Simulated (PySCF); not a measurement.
C6H5BrN2

Input

```
{"job": {"kind": "uv", "xc": "wB97X-D", "basis": "def2-SVPD", "nstates": 8, "ntriplets": 3}, "charge": 0, "multiplicity": 1}
N      1.903524    -1.775865    -1.236768
C      1.307941    -1.240656    -0.423271
C      0.547951    -0.564330     0.597227
C     -0.979033    -0.778548     0.512960
Br    -1.630119    -2.352087    -0.450595
C     -1.134468     0.574164    -0.182840
C      0.297110     0.938905     0.269864
C      1.146389     1.530031    -0.728930
N      1.807145     2.002695    -1.531572
H      1.000933    -0.772162     1.570350
H     -1.441333    -0.815926     1.498965
H     -1.204199     0.482368    -1.266142
H     -1.936596     1.213855     0.177925
H      0.314077     1.557083     1.170661
```

Launched as:

```sh
OMP_NUM_THREADS=1 python probes_run.py task.json out
```

Geometry: GFN2-xTB.

These are results of wB97X-D/def2-SVPD, SCF density, gas phase (PySCF), not measurements.

Q: What can the converged electron density and electron localisation function tell about the bonding?

A: C–N (1.14 Å): ρ is about 3.6 e/Å³ halfway; the ELF peaks at about 0.85 between the atoms; a multiple bond.
C–C (1.44 Å): the density is about 1.9 e/Å³ at the midpoint; the ELF peaks at about 0.95 between the atoms: a covalent bond.
C–Br (1.96 Å): ρ at the midpoint is about 1 e/Å³; the ELF peaks at about 0.90 between the atoms (localised, covalent bonding).
C–H (1.09 Å): ρ at the midpoint is about 2 e/Å³; the ELF climbs to about 1 towards the hydrogen, as it does in any bond to H; a covalent bond by its length.

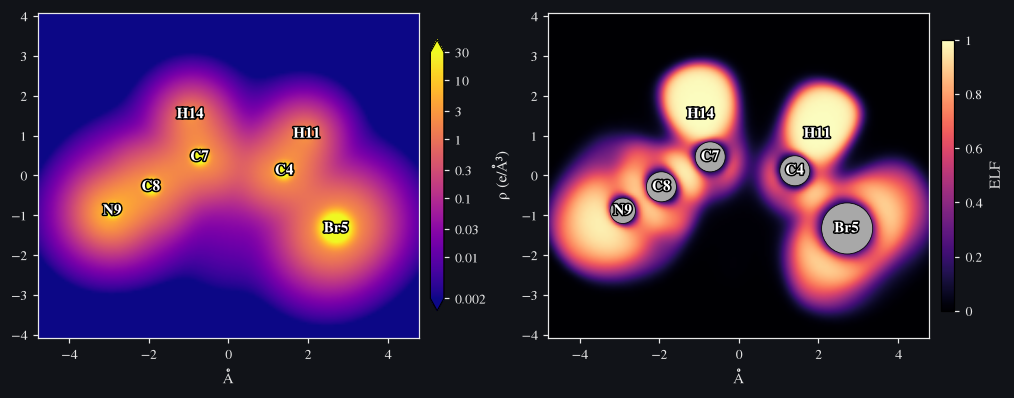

Computed electron density and electron localisation function on the plane of atoms Br5, C4 and H11, in this order. Grey discs cover the atomic cores in the ELF map. 

The TDDFT wB97X-D/def2-SVPD run behind this (14 atoms in its input) took 81 s (wall time) on one thread of Arm Neoverse V2, with a peak memory of 1.1 GiB. The host was shared with other jobs, which can slow a run.
